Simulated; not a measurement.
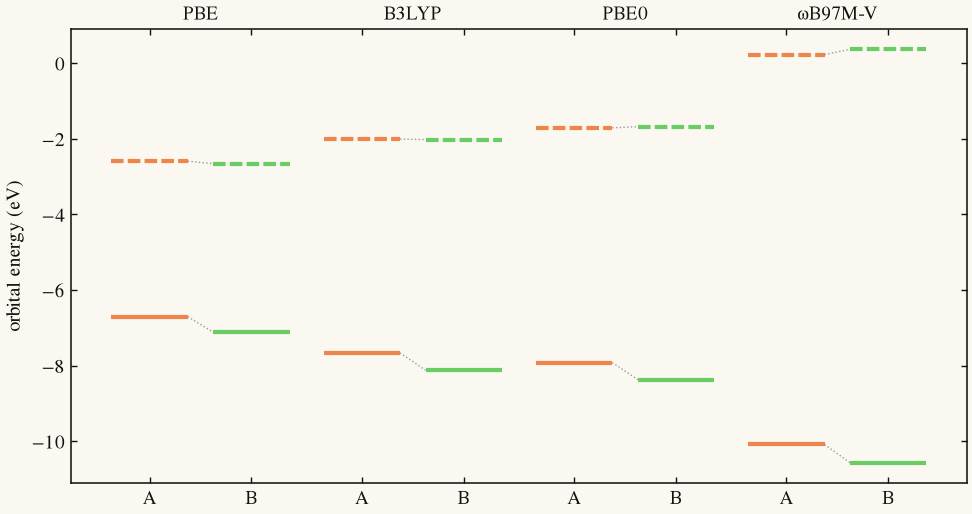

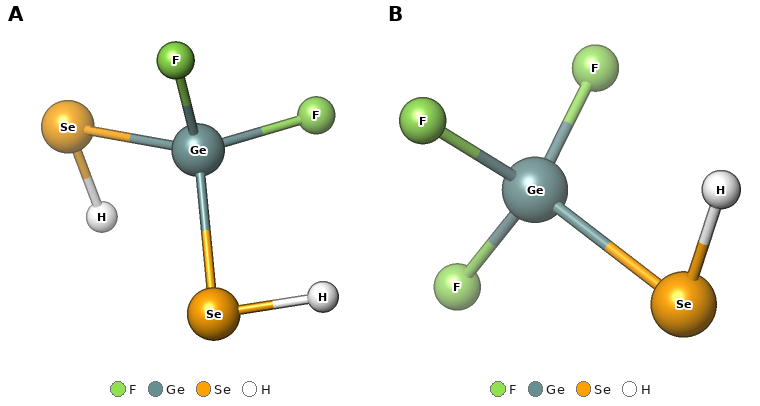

One change: A, GeH₂Se₂F₂ (SMILES [F][Ge]([F])([SeH])[SeH]), becomes B, GeHSeF₃ (SMILES [F][Ge]([F])([F])[SeH]). SeH on Ge is replaced by F. HOMO (solid) and LUMO (dashed) computed in def2-TZVPP at PBE0-D4/def2-TZVP geometries, both minima by their frequencies, gas phase. Empty levels above zero depend strongly on the basis.

**What does the change do to HOMO and LUMO?**

PBE: the HOMO falls by 0.41 eV, the LUMO falls by 0.06 eV, and the separation goes from 4.11 to 4.46 eV. B3LYP: the HOMO falls by 0.46 eV, the LUMO hardly moves, and the separation goes from 5.66 to 6.10 eV. PBE0: the HOMO falls by 0.46 eV, the LUMO rises by 0.03 eV, and the separation goes from 6.21 to 6.69 eV. ωB97M-V: the HOMO falls by 0.48 eV, the LUMO rises by 0.14 eV, and the separation goes from 10.31 to 10.94 eV.

**Do the functionals agree on the effect?**

Not on every direction; the HOMO shift lies between −0.48 and −0.41 eV and the LUMO shift between −0.06 and 0.14 eV, while the separations themselves differ by up to 6.5 eV between functionals.
